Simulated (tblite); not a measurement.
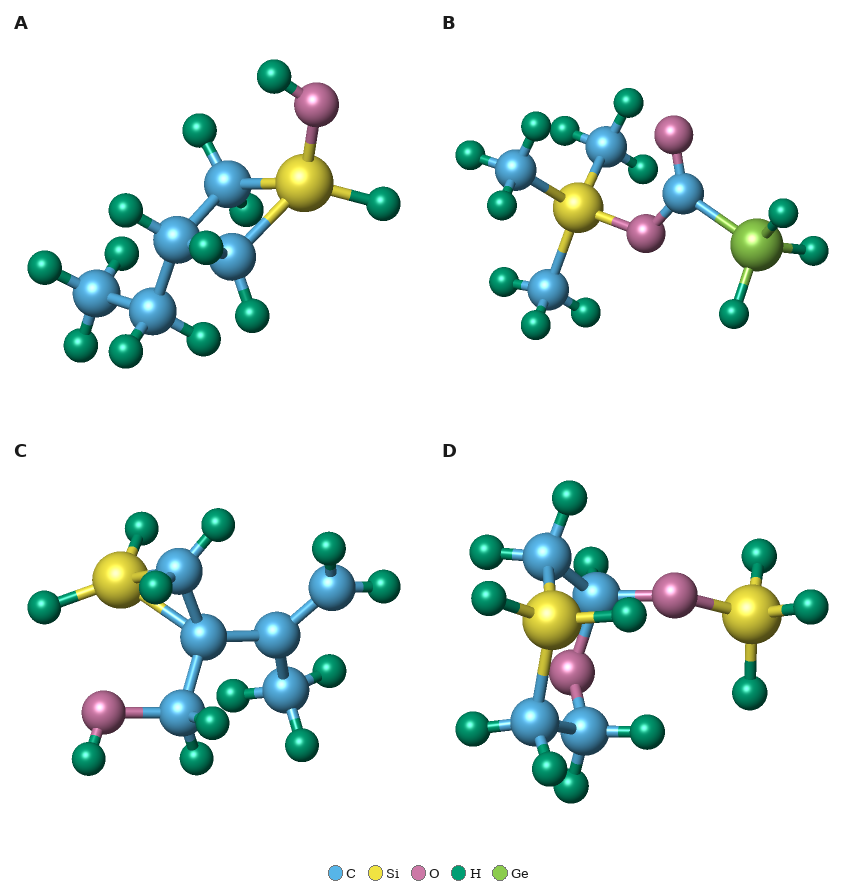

The picture comes from a calculation with tblite.

Match each picture to its SMILES.
(1) [SiH3]O[C@@H]1C[SiH2]CCO1
(2) CC[C@H]1C[Si@H](O)C1
(3) C[Si](C)(C)O[C](=O)[GeH3]
(4) C=C(C)[C@@]1(CO)C[SiH2]1

A is (2), B is (3), C is (4), D is (1).

Cost: 4 timed runs behind this (inputs of 19 to 20 atoms) took 1.1 to 1.6 s of wall time each, on one thread of Arm Neoverse N1. The hosts were shared with other jobs.
